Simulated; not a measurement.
```
CELL_PARAMETERS angstrom
3.90289 0.00000 0.00000
0.00000 3.90289 0.00000
0.00000 0.00000 5.29290
ATOMIC_POSITIONS crystal
Gd 0.00000 0.00000 0.50000
Gd 0.50000 0.50000 0.00000
Nb 0.00000 0.00000 0.00000
O 0.50000 0.50000 0.50000
```

Space group P4/mmm; a structure generated by program, which may or may not match a known phase; spin-polarised.

Method: DFT PBE, scalar-relativistic, plane waves, PAW.

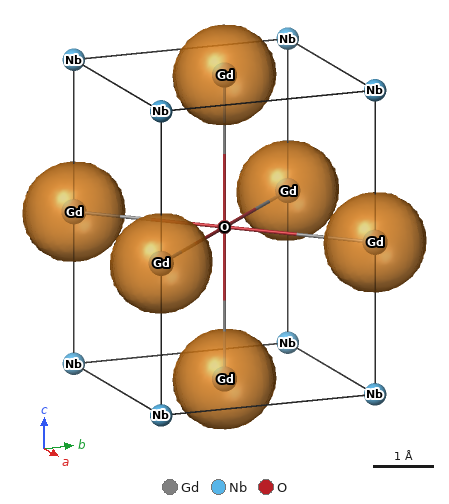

Gd$_{2}$NbO. Isosurface of the spin density (up minus down) at +0.3 e/Å³ (orange), seen slightly off an axis. Sticks mark near contacts.

### Describe the spin distribution.

The largest spin moments sit on Gd: +6.8 μB (×2) in one cell of 4 atoms, with smaller moments on other sites: Nb (up to −0.34 μB): parallel main moments (a ferromagnetic arrangement) in this solution. The cell of the calculation (4 atoms) carries 13.4 μB of net spin moment.

The PBE cell relaxation behind this (4 atoms in its input) needed 8.5 min of wall time on one thread of Arm Neoverse V2, with a peak memory of 1 GiB. The host was shared with other jobs. The program was a development build.
